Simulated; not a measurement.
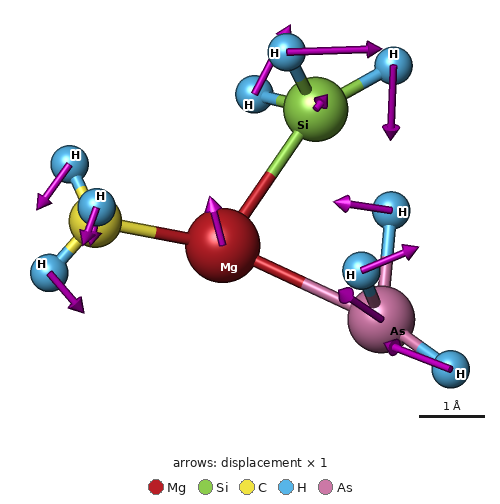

A constrained relaxation of CH₉AsMgSi. The starting structure is drawn; purple arrows show the displacements, at their true length. The two geometries are superimposed by the best rigid fit.

The picture is a ball-and-stick view, seen at a tilt.

The reaction that was planned forms Mg1–As5, Si2–H4 and breaks Mg1–Si2, H4–As5 (atoms numbered from 1 in input order).

The calculation used RKS PBE0-D4/def2-SVP. (held fixed: the distance between atoms 1 (Mg) and 5 (As), the distance between atoms 2 (Si) and 4 (H), the distance between atoms 1 (Mg) and 2 (Si), the distance between atoms 4 (H) and 5 (As), counting from 1; force threshold 0.04 eV/Å; at most 150 steps)

What did the optimiser do to the structure, and how much energy did it gain?

After 22 geometry steps the energy has fallen by 16.6 kcal/mol. Largest force component left free by the constraints: 0.65 eV/Å at the start, 0.034 eV/Å at the end. The forces were under the threshold at step 18 (counted from 0), but the run went on from there. The largest move after the best rigid fit is that of an H atom, 1.52 Å. By element the largest moves are H 1.52 Å, As 1.28 Å, Mg 0.83 Å, C 0.41 Å, Si 0.35 Å. Some distances before and after: H–Mg 2.696 → 1.921 Å, As–H 1.566 → 1.520 Å, C–Mg 2.133 → 2.090 Å, H–Si 1.477 → 1.507 Å. Among the angles between lasting bonds that change: Mg–As–H 73.6° → 120.4°, Mg–As–H 153.8° → 109.3°, Si–Mg–C 117.4° → 160.3°. Cost: 97 s on 8 threads of Intel Xeon @ 2.50GHz, on a shared host.
